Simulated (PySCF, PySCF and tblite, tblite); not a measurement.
# C₅H₁₁NSe: a path driven as rotation about a bond, and NMR exchange, part 2 of 2

PySCF and tblite. Atoms count from 0. The steps go on from the part before.

## (8) Barriers, rates and exchange

The job: settings as JSON, then the geometry in Å.

```
{"job": {"smiles": "CCN(C)C(C)=[Se]", "charge": 0, "mult": 1, "motion": "rotation", "what": "single bond", "atoms": [1, 2], "drives": [{"terms": [["t", [0, 1, 2, 3], 0.16666666666666666], ["t", [0, 1, 2, 4], 0.16666666666666666], ["t", [10, 1, 2, 3], 0.16666666666666666], ["t", [10, 1, 2, 4], 0.16666666666666666], ["t", [11, 1, 2, 3], 0.16666666666666666], ["t", [11, 1, 2, 4], 0.16666666666666666]], "by": 120, "n": 8}], "study": "path", "level": {"kind": "nmr", "xc": "PBE0", "basis": "pcSseg-1"}, "fields": [300, 600, 700], "first": 1, "seed": 720, "kind": "path"}, "charge": 0, "multiplicity": 1}
C     -1.848031    -1.047003     0.858608
C     -1.457415    -0.161408    -0.318926
N     -0.070969     0.252045    -0.237030
C      0.213976     1.414635     0.572999
C      0.905926    -0.449068    -0.808996
C      2.303777     0.054508    -0.660582
Se     0.621621    -1.968276    -1.742081
H     -2.890886    -1.337221     0.771228
H     -1.706200    -0.527113     1.803979
H     -1.237547    -1.946683     0.857171
H     -1.594040    -0.715649    -1.249963
H     -2.082158     0.734643    -0.353632
H     -0.710188     1.776332     1.016604
H      0.912363     1.174939     1.377335
H      0.646084     2.216712    -0.030591
H      2.976466    -0.575413    -1.235643
H      2.616290     0.029188     0.384231
H      2.392169     1.081151    -1.016366
```

The program printed:

```text
stationary points (kcal/mol above the start)
  n  kind          group   xTB      DFT    lowest mode
  0  minimum      C1       0.00     0.00      52.8
  1  saddle       C1       3.09     3.30     -53.1
  2  minimum      C1       0.00     0.00      55.3

GFN2-xTB energies: T/K, barrier G, reaction G (kcal/mol), k forward, k back (1/s)
 150.00     3.35     0.01   8.14e+07   8.52e+07
 200.00     3.47     0.02   1.34e+09   1.39e+09
 250.00     3.60     0.02   7.37e+09   7.63e+09
 298.15     3.74     0.02   2.25e+10   2.32e+10
 350.00     3.90     0.02   5.38e+10   5.53e+10
 400.00     4.06     0.02   1.01e+11   1.04e+11
 500.00     4.39     0.02   2.51e+11   2.56e+11

PBE0/pcSseg-1 + D3(BJ) energies: T/K, barrier G, reaction G (kcal/mol), k forward, k back (1/s)
 150.00     3.57     0.01   3.93e+07   4.11e+07
 200.00     3.69     0.02   7.77e+08   8.07e+08
 250.00     3.82     0.02   4.76e+09   4.93e+09
 298.15     3.96     0.02   1.56e+10   1.61e+10
 350.00     4.11     0.02   3.94e+10   4.05e+10
 400.00     4.27     0.02   7.72e+10   7.92e+10
 500.00     4.61     0.02   2.02e+11   2.06e+11
```

Hardware: 1 thread of Arm Neoverse V2, shared host.

Barriers by level (kcal/mol; entropies in cal/(mol K)). Zero-point and thermal terms come from xTB in every row. ΔG‡ leaves symmetry out; the rate counts equivalent paths (a factor of 2); effective ΔG‡, where given, is the barrier that would give that rate by Eyring's equation alone:

| level | ΔE‡ | with zero-point | ΔH‡ | ΔS‡ | ΔG‡ (298 K) | ΔE of reaction | k at 298 K (1/s) | effective ΔG‡ |
| --- | --- | --- | --- | --- | --- | --- | --- | --- |
| GFN2-xTB | 3.09 | 3.14 | 2.58 | -3.9 | 3.74 | 0.00 | 2.2e+10 | 3.33 |
| PBE0/pcSseg-1 + D3(BJ) | 3.30 | 3.36 | 2.80 | -3.9 | 3.96 | 0.00 | 1.6e+10 | 3.55 |

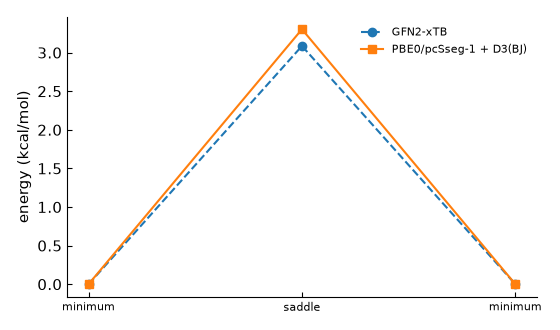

The xTB stationary points, at both levels.

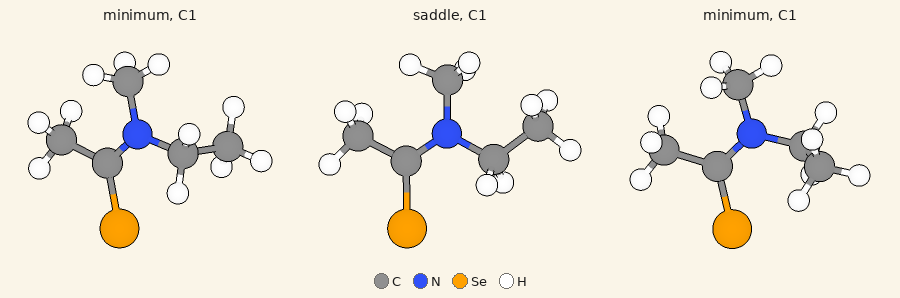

The stationary points in order.

Sites that the driver pairs across this motion, and where their lines would merge (no couplings; faster rotations or exchange between molecules can average them sooner):

| nucleus | sites: shielding (ppm) | proton frequency (MHz) | spread (Hz) | coalescence (K) | lines at 298 K |
| --- | --- | --- | --- | --- | --- |
| ¹H | H10: 25.97; H11: 28.81 | 300 | 853 | 81 | 1 |
| ¹H | H10: 25.97; H11: 28.81 | 600 | 1707 | 84 | 1 |
| ¹H | H10: 25.97; H11: 28.81 | 700 | 1991 | 85 | 1 |

## (9) Shieldings, start: PBE0/def2-SVP

The job: settings as JSON, then the geometry in Å.

```
{"job": {"kind": "nmr", "xc": "PBE0", "basis": "def2-SVP", "pop": false}, "charge": 0, "multiplicity": 1}
C     -1.848031    -1.047003     0.858608
C     -1.457415    -0.161408    -0.318926
N     -0.070969     0.252045    -0.237030
C      0.213976     1.414635     0.572999
C      0.905926    -0.449068    -0.808996
C      2.303777     0.054508    -0.660582
Se     0.621621    -1.968276    -1.742081
H     -2.890886    -1.337221     0.771228
H     -1.706200    -0.527113     1.803979
H     -1.237547    -1.946683     0.857171
H     -1.594040    -0.715649    -1.249963
H     -2.082158     0.734643    -0.353632
H     -0.710188     1.776332     1.016604
H      0.912363     1.174939     1.377335
H      0.646084     2.216712    -0.030591
H      2.976466    -0.575413    -1.235643
H      2.616290     0.029188     0.384231
H      2.392169     1.081151    -1.016366
```

The program printed:

```text
coarse grid: 65544 points
cycle   1  E = -2652.3250934648  dE = -1.289e-01  |g| = 4.463e-01  |ddm| = 4.293e+00
cycle   2  E = -2652.1749349696  dE =  1.502e-01  |g| = 8.684e-01  |ddm| = 1.908e+00
cycle   3  E = -2652.3857996208  dE = -2.109e-01  |g| = 1.646e-01  |ddm| = 1.306e+00
cycle   4  E = -2652.3924596095  dE = -6.660e-03  |g| = 3.992e-02  |ddm| = 2.232e-01
cycle   5  E = -2652.3928934237  dE = -4.338e-04  |g| = 1.018e-02  |ddm| = 6.425e-02
cycle   6  E = -2652.3929189170  dE = -2.549e-05  |g| = 4.503e-03  |ddm| = 1.670e-02
cycle   7  E = -2652.3929231029  dE = -4.186e-06  |g| = 9.084e-04  |ddm| = 4.253e-03
final grid: 139200 points
cycle   8  E = -2652.3928843685  dE =  3.175e-07  |g| = 1.526e-03  |ddm| = 3.331e-03
cycle   9  E = -2652.3928829179  dE =  1.451e-06  |g| = 2.896e-03  |ddm| = 4.727e-03
cycle  10  E = -2652.3928849283  dE = -2.010e-06  |g| = 2.575e-04  |ddm| = 3.167e-03
cycle  11  E = -2652.3928849448  dE = -1.650e-08  |g| = 4.525e-05  |ddm| = 3.132e-04
cycle  12  E = -2652.3928849455  dE = -6.653e-10  |g| = 8.773e-06  |ddm| = 7.554e-05
converged SCF energy = -2652.3928849455

GIAO shielding tensors (ppm)
atom      isotropic    diamagn.    paramagn.     s11        s22        s33       span
  0 C      185.530     245.373     -59.843    167.148    193.590    195.852     28.705
  1 C      143.070     246.398    -103.328    121.639    128.216    179.355     57.716
  2 N      111.748     326.225    -214.476    -20.001    163.533    191.713    211.714
  3 C      157.857     247.230     -89.373    137.341    147.185    189.044     51.704
  4 C      -17.472     257.008    -274.480   -184.992     -0.118    132.694    317.686
  5 C      162.261     248.230     -85.969    139.005    158.609    189.169     50.165
  6 Se    1066.380    2999.758   -1933.378    389.482   1081.102   1728.557   1339.076
  7 H       31.197      28.048       3.148     26.867     27.719     39.004     12.138
  8 H       31.034      31.275      -0.240     26.486     30.122     36.495     10.008
  9 H       29.895      30.874      -0.979     24.194     31.424     34.068      9.874
 10 H       26.189      31.001      -4.812     20.806     27.983     29.777      8.971
 11 H       28.955      31.650      -2.695     24.244     28.478     34.142      9.898
 12 H       28.809      31.808      -2.999     23.736     28.694     33.998     10.262
 13 H       28.715      32.529      -3.814     24.911     27.121     34.111      9.200
 14 H       28.478      31.148      -2.670     24.264     26.812     34.357     10.093
 15 H       28.376      29.406      -1.030     22.283     30.911     31.934      9.651
 16 H       29.442      31.072      -1.630     25.338     28.613     34.375      9.038
 17 H       29.341      30.317      -0.975     24.685     28.837     34.502      9.817
```

It took 19 s on 1 thread of Arm Neoverse V2, shared host; peak memory 0.76 GiB.

Key values: HOMO -5.20 eV, LUMO -0.61 eV; dipole 5.17 D.

## (10) Single-point energy, saddle of leg 1: PBE0/def2-SVP

The job: settings as JSON, then the geometry in Å.

```
{"job": {"kind": "sp", "xc": "PBE0", "basis": "def2-SVP", "pop": false}, "charge": 0, "multiplicity": 1}
C     -2.210012    -0.381593     0.890539
C     -1.204941    -0.729715    -0.192207
N      0.066871    -0.017195    -0.133526
C      0.368632     0.762642     1.043398
C      0.948868    -0.223740    -1.107979
C      2.289944     0.435282    -1.044196
Se     0.582695    -1.288100    -2.523310
H     -3.092136    -0.998132     0.736805
H     -2.519462     0.659362     0.832604
H     -1.824868    -0.588910     1.885603
H     -0.990161    -1.805237    -0.159070
H     -1.648550    -0.527116    -1.173331
H     -0.485060     1.384757     1.305819
H      0.600184     0.108549     1.889369
H      1.218144     1.414326     0.867019
H      2.873083     0.126325    -1.907531
H      2.829097     0.146563    -0.141644
H      2.197674     1.521933    -1.068364
```

The program printed:

```text
coarse grid: 65544 points
cycle   1  E = -2652.3212265124  dE = -1.250e-01  |g| = 4.423e-01  |ddm| = 4.301e+00
cycle   2  E = -2652.1736172951  dE =  1.476e-01  |g| = 8.639e-01  |ddm| = 1.950e+00
cycle   3  E = -2652.3818055044  dE = -2.082e-01  |g| = 1.559e-01  |ddm| = 1.314e+00
cycle   4  E = -2652.3877371750  dE = -5.932e-03  |g| = 4.024e-02  |ddm| = 2.158e-01
cycle   5  E = -2652.3881657150  dE = -4.285e-04  |g| = 1.289e-02  |ddm| = 6.565e-02
cycle   6  E = -2652.3882032011  dE = -3.749e-05  |g| = 5.576e-03  |ddm| = 1.818e-02
cycle   7  E = -2652.3882096554  dE = -6.454e-06  |g| = 8.271e-04  |ddm| = 5.143e-03
final grid: 139200 points
cycle   8  E = -2652.3882117275  dE =  2.211e-07  |g| = 1.381e-03  |ddm| = 3.672e-03
cycle   9  E = -2652.3882104440  dE =  1.284e-06  |g| = 2.664e-03  |ddm| = 4.781e-03
cycle  10  E = -2652.3882122066  dE = -1.763e-06  |g| = 2.553e-04  |ddm| = 3.147e-03
cycle  11  E = -2652.3882122226  dE = -1.606e-08  |g| = 4.427e-05  |ddm| = 2.995e-04
cycle  12  E = -2652.3882122233  dE = -6.107e-10  |g| = 1.132e-05  |ddm| = 7.629e-05
converged SCF energy = -2652.3882122233
```

Wall time 10 s (1 thread of Arm Neoverse V2, shared host); peak memory 0.68 GiB.

This run: HOMO -5.11 eV, LUMO -0.53 eV; dipole 5.25 D.

## (11) Second level: PBE0/def2-SVP + D3(BJ)

The job: settings as JSON, then the geometry in Å.

```
{"job": {"smiles": "CCN(C)C(C)=[Se]", "charge": 0, "mult": 1, "motion": "rotation", "what": "single bond", "atoms": [1, 2], "drives": [{"terms": [["t", [0, 1, 2, 3], 0.16666666666666666], ["t", [0, 1, 2, 4], 0.16666666666666666], ["t", [10, 1, 2, 3], 0.16666666666666666], ["t", [10, 1, 2, 4], 0.16666666666666666], ["t", [11, 1, 2, 3], 0.16666666666666666], ["t", [11, 1, 2, 4], 0.16666666666666666]], "by": 120, "n": 8}], "study": "path", "level": {"kind": "nmr", "xc": "PBE0", "basis": "def2-SVP", "wide": true}, "fields": [300, 600, 700], "first": 1, "seed": 720, "kind": "pathvar"}, "charge": 0, "multiplicity": 1}
C     -1.848031    -1.047003     0.858608
C     -1.457415    -0.161408    -0.318926
N     -0.070969     0.252045    -0.237030
C      0.213976     1.414635     0.572999
C      0.905926    -0.449068    -0.808996
C      2.303777     0.054508    -0.660582
Se     0.621621    -1.968276    -1.742081
H     -2.890886    -1.337221     0.771228
H     -1.706200    -0.527113     1.803979
H     -1.237547    -1.946683     0.857171
H     -1.594040    -0.715649    -1.249963
H     -2.082158     0.734643    -0.353632
H     -0.710188     1.776332     1.016604
H      0.912363     1.174939     1.377335
H      0.646084     2.216712    -0.030591
H      2.976466    -0.575413    -1.235643
H      2.616290     0.029188     0.384231
H      2.392169     1.081151    -1.016366
```

The program printed:

```text
stationary points (kcal/mol above the start)
  n  kind          group   xTB      DFT    lowest mode
  0  minimum      C1       0.00     0.00      52.8
  1  saddle       C1       3.09     3.16     -53.1
  2  minimum      C1       0.00     0.00      55.3

GFN2-xTB energies: T/K, barrier G, reaction G (kcal/mol), k forward, k back (1/s)
 150.00     3.35     0.01   8.14e+07   8.52e+07
 200.00     3.47     0.02   1.34e+09   1.39e+09
 250.00     3.60     0.02   7.37e+09   7.63e+09
 298.15     3.74     0.02   2.25e+10   2.32e+10
 350.00     3.90     0.02   5.38e+10   5.53e+10
 400.00     4.06     0.02   1.01e+11   1.04e+11
 500.00     4.39     0.02   2.51e+11   2.56e+11

PBE0/pcSseg-1 + D3(BJ) energies: T/K, barrier G, reaction G (kcal/mol), k forward, k back (1/s)
 150.00     3.57     0.01   3.93e+07   4.11e+07
 200.00     3.69     0.02   7.77e+08   8.07e+08
 250.00     3.82     0.02   4.76e+09   4.93e+09
 298.15     3.96     0.02   1.56e+10   1.61e+10
 350.00     4.11     0.02   3.94e+10   4.05e+10
 400.00     4.27     0.02   7.72e+10   7.92e+10
 500.00     4.61     0.02   2.02e+11   2.06e+11

PBE0/def2-SVP + D3(BJ) energies: T/K, barrier G, reaction G (kcal/mol), k forward, k back (1/s)
 150.00     3.43     0.01   6.36e+07   6.65e+07
 200.00     3.55     0.02   1.11e+09   1.16e+09
 250.00     3.68     0.02   6.36e+09   6.58e+09
 298.15     3.81     0.02   1.99e+10   2.05e+10
 350.00     3.97     0.02   4.84e+10   4.97e+10
 400.00     4.13     0.02   9.25e+10   9.49e+10
 500.00     4.46     0.02   2.33e+11   2.38e+11
```

Hardware: 1 thread of Arm Neoverse V2, shared host.

Barriers by level (kcal/mol; entropies in cal/(mol K)). Zero-point and thermal terms come from xTB in every row. ΔG‡ leaves symmetry out; the rate counts equivalent paths (a factor of 2); effective ΔG‡, where given, is the barrier that would give that rate by Eyring's equation alone:

| level | ΔE‡ | with zero-point | ΔH‡ | ΔS‡ | ΔG‡ (298 K) | ΔE of reaction | k at 298 K (1/s) | effective ΔG‡ |
| --- | --- | --- | --- | --- | --- | --- | --- | --- |
| GFN2-xTB | 3.09 | 3.14 | 2.58 | -3.9 | 3.74 | 0.00 | 2.2e+10 | 3.33 |
| PBE0/pcSseg-1 + D3(BJ) | 3.30 | 3.36 | 2.80 | -3.9 | 3.96 | 0.00 | 1.6e+10 | 3.55 |
| PBE0/def2-SVP + D3(BJ) | 3.16 | 3.22 | 2.65 | -3.9 | 3.81 | 0.00 | 2e+10 | 3.40 |

## (12) Summary of results

The summary covers parts 1 to 2.

| quantity | value |
| --- | --- |
| barrier (PBE0/pcSseg-1 + D3(BJ)) | ΔE‡ 3.3, ΔG‡(298 K) 4.0 kcal/mol |
| barrier (GFN2-xTB) | ΔE‡ 3.1 kcal/mol |
| rate at 298 K | 1.6e+10 s⁻¹ |
| end of the path | the start, renumbered or mirrored |
| coalescence of ¹H H10 | 85 K at 700 MHz |

In words: DFT puts the top 3.3 kcal/mol above the start (xTB: 3.1); the rate from the DFT barrier is 1.6e+10 s⁻¹ at 298 K. An error of 1.4 kcal/mol changes that rate tenfold. The ¹H lines of H10 and its partners, 1991 Hz apart at 700 MHz, merge at 85 K, so by this path alone the exchange at 298 K is fast for them; other paths were not followed. PBE0/def2-SVP + D3(BJ) moves the barrier from 3.3 to 3.2 kcal/mol.
